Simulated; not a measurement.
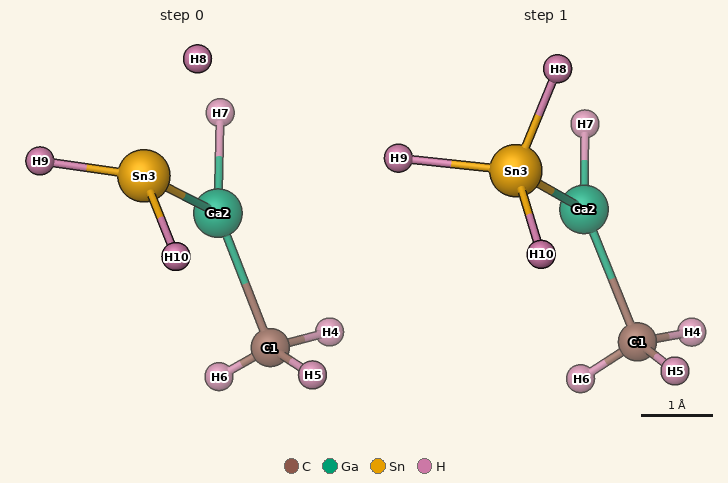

The structure of CH7GaSn before (left) and after (right) a relaxation, at one scale.

A ball-and-stick model, seen from a free direction.

Method: RKS r2SCAN-d4/def2-mTZVPP.

Input
```yaml
crystal:
  periodic: [false, false, false]
  atoms:
    - {symbol: C, position_ang: [-1.638509, 0.998554, -0.765711]}
    - {symbol: Ga, position_ang: [0.402702, 0.614456, -0.410583]}
    - {symbol: Sn, position_ang: [1.179447, -1.073026, 1.220889]}
    - {symbol: H, position_ang: [-1.650118, 1.450493, -1.897149]}
    - {symbol: H, position_ang: [-2.191400, 0.060905, -0.885184]}
    - {symbol: H, position_ang: [-1.827530, 1.651300, -0.150824]}
    - {symbol: H, position_ang: [1.784817, 1.561824, -1.267577]}
    - {symbol: H, position_ang: [2.558562, -2.137338, 0.363175]}
    - {symbol: H, position_ang: [1.794095, -0.761053, 2.568087]}
    - {symbol: H, position_ang: [-0.069083, -2.303019, 1.601605]}
basis:
  gaussian: {orbitals: def2-mTZVPP, final_grid: {core_spheres: 5, valence_spheres: 4, degree: 11}}
hamiltonian: {xc: {name: r2SCAN}, dispersion: d4}
relax: {f_tol: 0.001, max_steps: 2}
output: {forces: true}
```

Run as
```bash
dft run in.yaml --threads 4 --pin off --events-out ev --progress --plain --max-ram 10444MiB
```

What changed between the two?

The relaxation stopped without meeting its thresholds, so the last structure isn't shown to be converged. The input was poor on purpose: steps. H7 moves most after the best rigid fit: 0.19 Å. By element the largest moves are H 0.19 Å, Sn 0.18 Å, Ga 0.12 Å, C 0.09 Å. Among the contacts that change: Sn3–H8 1.942 → 1.635 Å, Ga2–H7 1.882 → 1.582 Å, Ga2–Sn3 2.472 → 2.650 Å, Sn3–H9 1.513 → 1.684 Å. Bond angles that change, for instance: Ga2–Sn3–H9 125.1° → 115.1°, H5–C1–H6 125.4° → 119.1°, H4–C1–H5 102.2° → 106.1°. After 1 geometry step the energy has fallen by 2.095 eV. The largest force component goes from 10 to 3 eV/Å. The run took 1.2 s on 4 threads of Intel Xeon 6975P-C (shared host).
